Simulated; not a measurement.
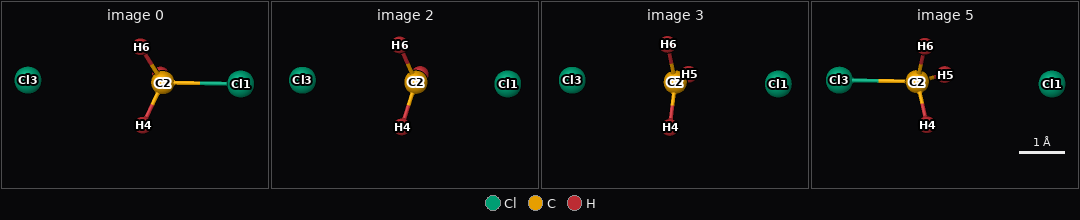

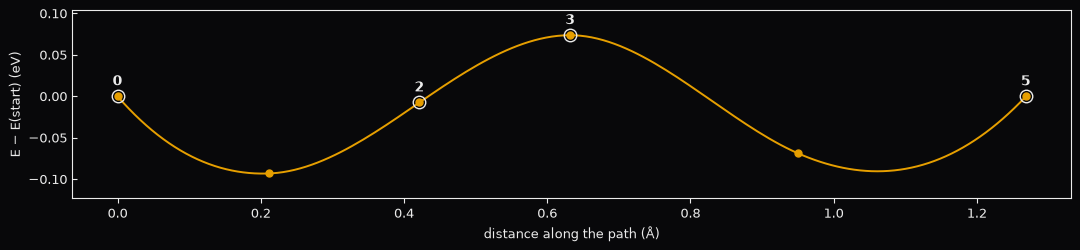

A nudged-elastic-band calculation for CH₃Cl₂ (charge −1), made up of CH₃Cl and Cl. Images are numbered from 0 (start) to 5 (end). A ball-and-stick model, seen at a tilt.

Theory: RKS BLYP-D4/def2-SVP.

The input:
```yaml
crystal:
  periodic: [false, false, false]
  atoms:
    - {symbol: Cl, position_ang: [-1.439484, -0.200596, 1.661056]}
    - {symbol: C, position_ang: [-0.256326, -0.035725, 0.295767]}
    - {symbol: Cl, position_ang: [1.788798, 0.249301, -2.064068]}
    - {symbol: H, position_ang: [-0.400000, -0.863906, -0.387826]}
    - {symbol: H, position_ang: [0.747084, -0.054279, 0.703994]}
    - {symbol: H, position_ang: [-0.440072, 0.905206, -0.208923]}
basis:
  gaussian: {orbitals: def2-SVP}
total_charge: -1
hamiltonian: {xc: {name: BLYP}, dispersion: d4}
neb:
  images: 4
  climbing: true
  max_iterations: 25
  initial_path: linear
  final_atoms:
    - {symbol: Cl, position_ang: [-1.788035, -0.249157, 2.063258]}
    - {symbol: C, position_ang: [0.256209, 0.035699, -0.295650]}
    - {symbol: Cl, position_ang: [1.439332, 0.200602, -1.660846]}
    - {symbol: H, position_ang: [-0.338146, -0.855286, -0.459188]}
    - {symbol: H, position_ang: [0.808890, -0.045669, 0.632672]}
    - {symbol: H, position_ang: [-0.378251, 0.913811, -0.280246]}
```

Run as
```bash
dft run in.yaml --threads 2 --pin off --events-out ev --progress --plain --max-ram 4352MiB
```

> Read off the barrier and say what moves.

Relative to the start the highest point is image 3 at +0.074 eV and the end lies at 0.000 eV, but the profile dips to −0.093 eV at image 1 on the way, so an end point isn't at the bottom of its valley along this path. Breaking: Cl1–C2 (1.81 → 2.40 at the top → 3.13 Å). Forming: C2–Cl3 (3.14 → 2.40 at the top → 1.81 Å). The band converged in 6 iterations. The largest component of the band force went from 2.3 to 0.022 eV/Å. The climbing image converged on the top of the path. Its curvatures weren't checked. The largest force component is 0.93 eV/Å at the start and 0.93 eV/Å at the end; unless such forces sit on atoms held in place, that end is no minimum, and the barrier measured from it can be far off.

Limits of the set-up: the start holds two separate molecules, 3.0 Å apart at their closest, whose relative position is a soft coordinate; the basis has no diffuse functions, which an anion needs.

Timing: the run behind this (6 atoms in its input) took 25 s of wall time on 2 threads of Arm Neoverse V2. The host was shared, and the program was a development build.
